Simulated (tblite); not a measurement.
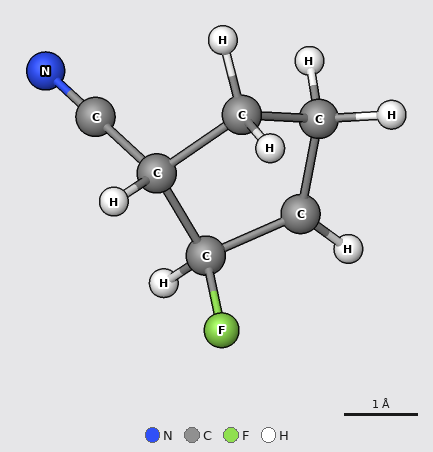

This is the input geometry for a relaxation of C6H7FN (multiplicity 2). The picture is a ball-and-stick view, seen at a tilt.

Theory: GFN2-xTB geometry optimisation, gas phase in tblite.

```xyz
15

N     2.9055   -0.1521   -0.9974
C     1.9807    0.0777   -0.3233
C     0.8403    0.3523    0.5535
C    -0.0086   -0.8930    0.7981
C    -0.9375   -1.0157   -0.3923
C    -1.1258    0.4045   -0.8152
C    -0.1429    1.3103   -0.1411
F    -0.7853    2.0391    0.8161
H     1.1884    0.7696    1.5014
H     0.5884   -1.8075    0.9478
H    -0.6115   -0.7621    1.7134
H    -0.4719   -1.5845   -1.2085
H    -1.8889   -1.4882   -0.1229
H    -1.8625    0.7471   -1.5165
H     0.3272    2.0104   -0.8349
```

Question: Predict the outcome.

Answer: The energy falls by 0.129 eV in 26 geometry steps. The atom that moves furthest after the best rigid fit is N1 (0.080 Å). Largest moves by element: N 0.080 Å, F 0.064 Å, H 0.049 Å, C 0.042 Å. Near-neighbour distances that change, for instance: C7–F8 1.364 → 1.408 Å, N1–C2 1.167 → 1.143 Å, C6–C7 1.497 → 1.473 Å, C2–C3 1.464 → 1.442 Å. Among the angles between lasting bonds that change: F8–C7–H15 107.8° → 103.9°, H12–C5–H13 109.1° → 106.4°, H10–C4–H11 106.4° → 108.9°.

Final geometry:

```xyz
15

N     2.8298   -0.1732   -0.9851
C     1.9511    0.0673   -0.2950
C     0.8284    0.3518    0.5637
C     0.0003   -0.9228    0.8146
C    -0.9348   -1.0041   -0.3986
C    -1.0981    0.3983   -0.8327
C    -0.1501    1.3002   -0.1556
F    -0.7933    2.1020    0.8063
H     1.1975    0.8015    1.4897
H     0.6307   -1.8041    0.9230
H    -0.5829   -0.7918    1.7267
H    -0.4757   -1.6045   -1.1978
H    -1.8903   -1.4819   -0.1643
H    -1.8617    0.7440   -1.5005
H     0.3447    2.0253   -0.8161
```

The end point in the same view:

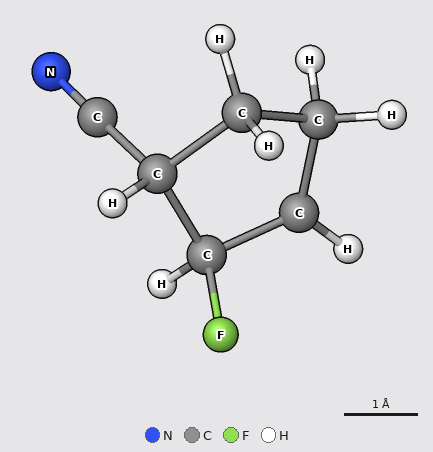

The GFN2-xTB geometry optimisation behind this (15 atoms in its input) took 0.11 s (wall time) on one thread of Arm Neoverse V2, with a peak memory of 0.18 GiB. The host was shared with other jobs, which can slow a run.
